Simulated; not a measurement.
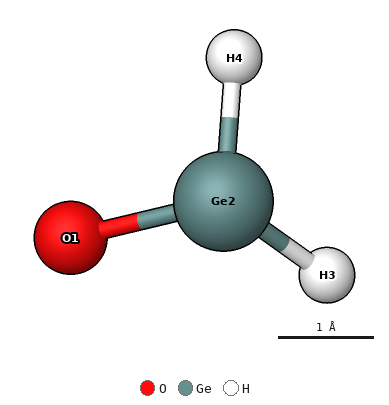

The structure as given in the input (ball-and-stick view, seen at a tilt; atoms are numbered from 1 in the order of the input). Sticks mark near contacts. Bond lengths as drawn: Ge–H 1.54 Å and Ge–O 1.79 Å.

Geometry relaxation of GeH2O

The run: geometry relaxation of GeH2O. Method and program: PBE0/def2-SVP, RKS.

Figures and captions count atoms from 1; the log counts them from 0 in places.

## Input file
```yaml
basis:
  gaussian:
    orbitals: def2-SVP
crystal:
  periodic: [false, false, false]
  atoms:
    - symbol: O
      position_ang: [-1.443900, 0.418600, 0.777300]
    - symbol: Ge
      position_ang: [0.072300, -0.056300, -0.056900]
    - symbol: H
      position_ang: [-0.162200, -0.091200, -1.574700]
    - symbol: H
      position_ang: [1.035700, 1.073400, 0.341400]
hamiltonian:
  xc: {name: PBE0}
relax: {}
```

Command:
```bash
dft run in.yaml --threads 1 --pin off --max-ram 3480MiB --events-out events.jsonl --progress --plain --runs-dir runs
```

## Output
```
The last accepted step is kept in runs//last_step.txt (removed where the run ends without a failure and the disk answers)
Functional definition: PBE0
  name "PBE0"
  parameter a = 0.25
  parameter kappa = 0.804
  parameter beta = 0.06672455060314922
  exchange = (1 - a)*pbe_x(kappa = kappa, mu = beta*pi^2/3) + a*exact_x
  correlation = pbe_c(beta = beta)
588 factors; integrals over basis functions are off by at most 2.3e-4 eV
mean field evaluation 1: about -58566.8846 eV, gradient 6.5e1 eV
mean field evaluation 2: about -58415.1559 eV, gradient 1.9e2 eV
mean field evaluation 4: about -58575.9458 eV, gradient 2.0e1 eV
mean field evaluation 8: about -58576.8952 eV, gradient 1.7e-1 eV
mean field evaluation 16: about -58576.8998 eV, gradient 1.7e-4 eV
mean field -58576.89981784 eV, -2152.6613634568 hartree, gradient 1.0e-5 eV, S^2 0.000000; 0 other end points of the search recorded, 0 dependent functions left out
the calculation of the forces begins
reference -58576.89983699 eV, -2152.6613641606 hartree; 21, 21 occupied and 35, 35 virtual orbitals, 588 factors
relax step   1: F+E_penalty+E_count = -58576.89981784 eV  Δ(F+E_penalty+E_count) = +0.000e0 eV  max|allowed force component| = 4.351e0 eV/Å  Δτ_max = 0.0000 Å  (29 SCF iters, accepted)
these checks for a lower state are left out or cut short: starts, cluster_reference, orbital_swaps, neighbouring_geometries, increment
588 factors; integrals over basis functions are off by at most 2.5e-4 eV
mean field -58577.71459063 eV, -2152.6913058048 hartree, gradient 1.3e-5 eV, S^2 0.000000; 0 other end points of the search recorded, 0 dependent functions left out
the calculation of the forces begins
reference -58577.71461063 eV, -2152.6913065395 hartree; 21, 21 occupied and 35, 35 virtual orbitals, 588 factors
relax step   2: F+E_penalty+E_count = -58577.71459063 eV  Δ(F+E_penalty+E_count) = -8.148e-1 eV  max|allowed force component| = 3.076e0 eV/Å  Δτ_max = 0.1948 Å  (34 SCF iters, accepted)
these checks for a lower state are left out or cut short: starts, cluster_reference, orbital_swaps, neighbouring_geometries, increment
588 factors; integrals over basis functions are off by at most 4.0e-4 eV
mean field evaluation 32: about -58578.1260 eV, gradient 3.2e-5 eV
mean field -58578.12598998 eV, -2152.7064244517 hartree, gradient 7.1e-5 eV, S^2 0.000000; 0 other end points of the search recorded, 0 dependent functions left out
the calculation of the forces begins
reference -58578.12601065 eV, -2152.7064252117 hartree; 21, 21 occupied and 35, 35 virtual orbitals, 588 factors
relax step   3: F+E_penalty+E_count = -58578.12598998 eV  Δ(F+E_penalty+E_count) = -4.114e-1 eV  max|allowed force component| = 9.365e-1 eV/Å  Δτ_max = 0.2000 Å  (29 SCF iters, accepted)
these checks for a lower state are left out or cut short: starts, cluster_reference, orbital_swaps, neighbouring_geometries, increment
588 factors; integrals over basis functions are off by at most 4.5e-4 eV
mean field -58578.15798116 eV, -2152.7076001061 hartree, gradient 2.5e-5 eV, S^2 0.000000; 0 other end points of the search recorded, 0 dependent functions left out
the calculation of the forces begins
reference -58578.15800188 eV, -2152.7076008675 hartree; 21, 21 occupied and 35, 35 virtual orbitals, 588 factors
relax step   4: F+E_penalty+E_count = -58578.15798116 eV  Δ(F+E_penalty+E_count) = -3.199e-2 eV  max|allowed force component| = 1.411e-1 eV/Å  Δτ_max = 0.0624 Å  (26 SCF iters, accepted)
these checks for a lower state are left out or cut short: starts, cluster_reference, orbital_swaps, neighbouring_geometries, increment
588 factors; integrals over basis functions are off by at most 4.6e-4 eV
mean field -58578.15858214 eV, -2152.7076221916 hartree, gradient 6.6e-5 eV, S^2 0.000000; 0 other end points of the search recorded, 0 dependent functions left out
the calculation of the forces begins
reference -58578.15860287 eV, -2152.7076229533 hartree; 21, 21 occupied and 35, 35 virtual orbitals, 588 factors
relax step   5: F+E_penalty+E_count = -58578.15858214 eV  Δ(F+E_penalty+E_count) = -6.010e-4 eV  max|allowed force component| = 1.680e-2 eV/Å  Δτ_max = 0.0107 Å  (26 SCF iters, accepted)
these checks for a lower state are left out or cut short: starts, cluster_reference, orbital_swaps, neighbouring_geometries, increment
588 factors; integrals over basis functions are off by at most 4.6e-4 eV
mean field -58578.15868559 eV, -2152.7076259935 hartree, gradient 1.4e-5 eV, S^2 0.000000; 0 other end points of the search recorded, 0 dependent functions left out
the calculation of the forces begins
reference -58578.15870632 eV, -2152.7076267552 hartree; 21, 21 occupied and 35, 35 virtual orbitals, 588 factors
relax step   6: F+E_penalty+E_count = -58578.15868559 eV  Δ(F+E_penalty+E_count) = -1.035e-4 eV  max|allowed force component| = 4.483e-3 eV/Å  Δτ_max = 0.0042 Å  (22 SCF iters, accepted)
588 factors; integrals over basis functions are off by at most 4.6e-4 eV
mean field evaluation 64: about -58578.1587 eV, gradient 1.2e-3 eV
```

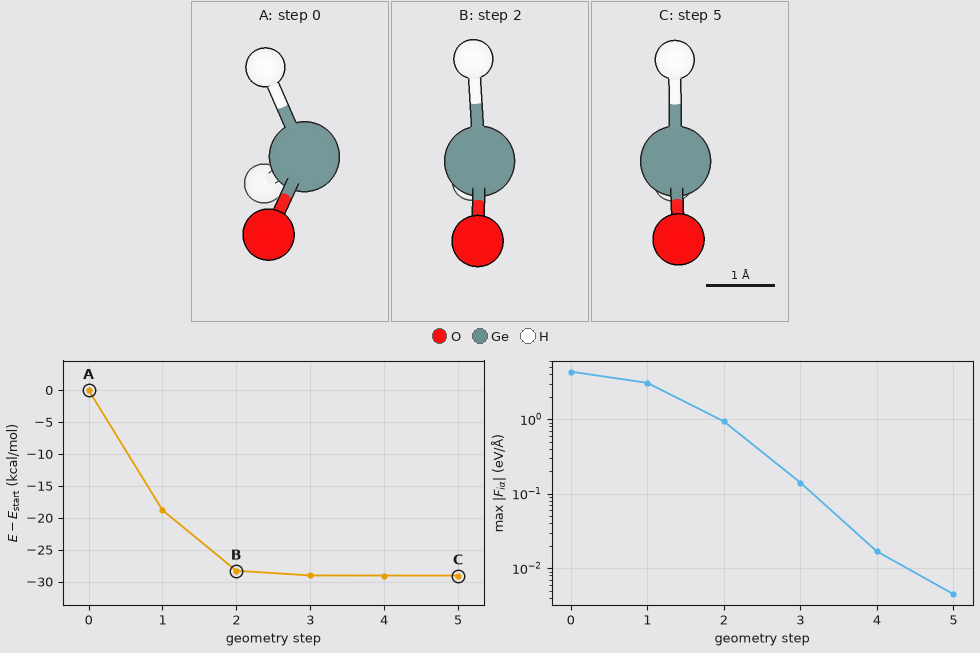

Frames of the relaxation (ball-and-stick view, seen at an oblique angle) above the curves, on which the letters mark them (the first geometry is step 0 here and step 1 in the log).

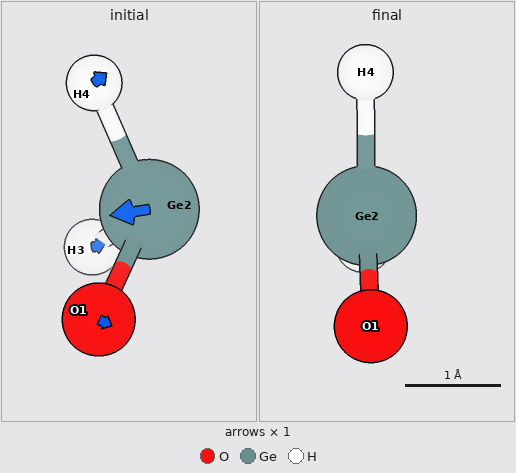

Before (left) and after (right) the relaxation, at one scale (ball-and-stick view, seen at an oblique angle). The blue arrows give the displacements, at true length. The atom that moves furthest after the best rigid fit is Ge2 (0.45 Å). By element the largest moves are Ge 0.45 Å, H 0.19 Å, O 0.16 Å. Among the contacts that change: O1–Ge2 1.795 → 1.634 Å, Ge2–H3 1.536 → 1.543 Å. Among the angles that change: O1–Ge2–H4 102.4° → 123.2°, O1–Ge2–H3 109.7° → 123.2°. The energy falls by 29.0 kcal/mol in 5 geometry steps. Largest force component: 4.4 eV/Å at the start, 0.0045 eV/Å at the end. (Atoms are counted from 1 in the order of the input.)

```
mean field -58578.15868559 eV, -2152.7076259935 hartree, gradient 1.4e-5 eV, S^2 0.000000; 1 other end points of the search recorded, 0 dependent functions left out
the calculation of the forces begins
reference -58578.15870632 eV, -2152.7076267552 hartree; 21, 21 occupied and 35, 35 virtual orbitals, 588 factors
Total energy: -58578.15870632 eV, -2152.7076267552 hartree
Atom 0 at    -1.467287     0.259672     0.823884 Å, force    -0.001917     0.000075     0.001389 eV/Å
Atom 1 at    -0.136129     0.335520    -0.120024 Å, force     0.004483     0.000023    -0.002491 eV/Å
Atom 2 at    -0.088570    -0.217453    -1.560172 Å, force    -0.001159    -0.000099     0.000318 eV/Å
Atom 3 at     1.193886     0.966761     0.343412 Å, force    -0.001407     0.000002     0.000784 eV/Å
Dipole moment:     0.629236     0.035872    -0.446195 e Å
```

## Trajectory as extended XYZ (Å, eV, eV/Å), 6 frames, from step=1 to step=6
```
4
Properties=species:S:1:pos:R:3:forces:R:3 step=1 energy=-58576.89982
O    -1.4439    0.4186    0.7773    3.2543  -1.8073  -1.5836
Ge    0.0723   -0.0563   -0.0569   -4.3507   3.0345   1.6492
H    -0.1622   -0.0912   -1.5747    0.2779  -0.7534  -0.2346
H     1.0357    1.0734    0.3414    0.8186  -0.4738   0.1690
4
Properties=species:S:1:pos:R:3:forces:R:3 step=2 energy=-58577.71459
O    -1.4699    0.3466    0.8052    2.5034  -0.9031  -1.3711
Ge   -0.0145    0.1158   -0.0845   -3.0762   1.8409   1.1600
H    -0.1515   -0.1703   -1.6108    0.3346  -0.3655   0.3198
H     1.1378    1.0524    0.3772    0.2382  -0.5722  -0.1087
4
Properties=species:S:1:pos:R:3:forces:R:3 step=3 energy=-58578.12599
O    -1.4995    0.2725    0.8262    0.9365  -0.0985  -0.5008
Ge   -0.1203    0.2855   -0.0914   -0.8262   0.3515   0.2059
H    -0.0817   -0.1962   -1.5679   -0.0100  -0.0947   0.1932
H     1.2033    0.9828    0.3202   -0.1003  -0.1583   0.1017
4
Properties=species:S:1:pos:R:3:forces:R:3 step=4 energy=-58578.15798
O    -1.4725    0.2587    0.8287    0.1411   0.0142  -0.1068
Ge   -0.1400    0.3378   -0.1190   -0.0714  -0.0263   0.0581
H    -0.0820   -0.2166   -1.5609   -0.0321   0.0111   0.0348
H     1.1964    0.9645    0.3383   -0.0377   0.0010   0.0139
4
Properties=species:S:1:pos:R:3:forces:R:3 step=5 energy=-58578.15858
O    -1.4650    0.2599    0.8221   -0.0156  -0.0020   0.0121
Ge   -0.1338    0.3351   -0.1214   -0.0078   0.0045   0.0066
H    -0.0925   -0.2188   -1.5609    0.0168   0.0026  -0.0040
H     1.1932    0.9683    0.3473    0.0065  -0.0051  -0.0147
4
Properties=species:S:1:pos:R:3:forces:R:3 step=6 energy=-58578.15869
O    -1.4673    0.2597    0.8239   -0.0019   0.0001   0.0014
Ge   -0.1361    0.3355   -0.1200    0.0045   0.0000  -0.0025
H    -0.0886   -0.2175   -1.5602   -0.0012  -0.0001   0.0003
H     1.1939    0.9668    0.3434   -0.0014   0.0000   0.0008
```

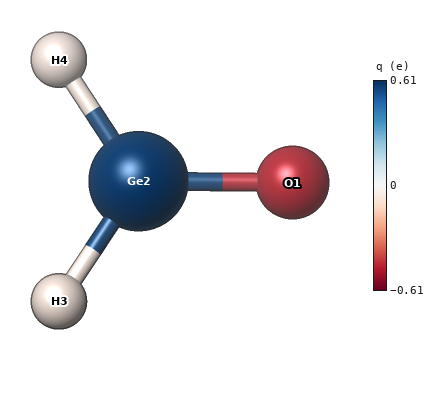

Mulliken charges, as the colour of each atom (ball-and-stick view, seen on its broad side; atoms are numbered from 1 in the order of the input). By element: O −0.47, Ge +0.58 and H −0.06 e.

## Key numbers

```csv
quantity,value
outcome,converged
total energy,−2152.707627 hartree
basis functions,56
largest force,0.005 eV/Å
SCF solution under orbital rotations,stable
dipole moment,3.71 D
hardware,"1 thread of Arm Neoverse V1, 24 GiB of memory available, shared host"
wall time,9 s
peak memory,0.1 GiB
```
